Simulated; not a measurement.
# Diamond(111) ending in Br, face by face

A diamond(111) slab of 6 atomic planes whose upper face ends in Br on 25 % of the surface atoms and hydrogen on the rest, and whose lower face ends in hydrogen (a = 2.522 Å in the plane for the 1 × 1 cell; the run's own cell, to which the k-points belong, is 2 × 2). Each panel weighs the states by their share in the outer region on that side and the vacuum beyond, unfolded onto the zone of the 1 × 1 surface cell. Calculated with the PBE functional (a plane-wave cutoff of 420 eV and 6 × 6 × 1 k-points). Zero is the highest filled state on the path.

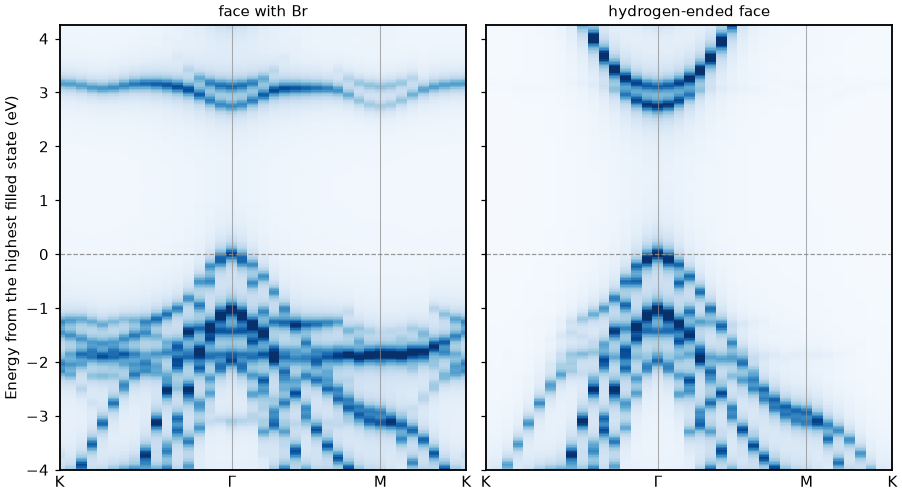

Some levels keep to one side. These, for example, have over 60 % of the weight in the outer layers of one face and under 10 % in those of the other:

```
     held by  point  energy (eV)  share there (%)  share at the other face (%)
face with Br      K        −1.26               96                            0
face with Br      K        −2.02               97                            1
face with Br      M        −1.85               90                            1
```

The region with Br holds two atomic planes of diamond and that of the other face three, so diamond's own bands carry less weight in the former. For comparison, half of the levels shown have more than 28 % of their weight in the outer layers with Br and more than 25 % in those of the other face. In so thin a slab bulk bands appear as separate lines too, which reach both faces. For this picture levels are drawn 160 meV wide (full width at half height); dark means much weight. Each panel has its own colour scale. Spin–orbit coupling is left out.

Run time: 99 s on 4 threads of Arm Neoverse V1, shared host (SCF, states at listed k-points and DOS, PBE, H7C24Br, 32 atoms, k-mesh 6×6×1, cutoff 420 eV).
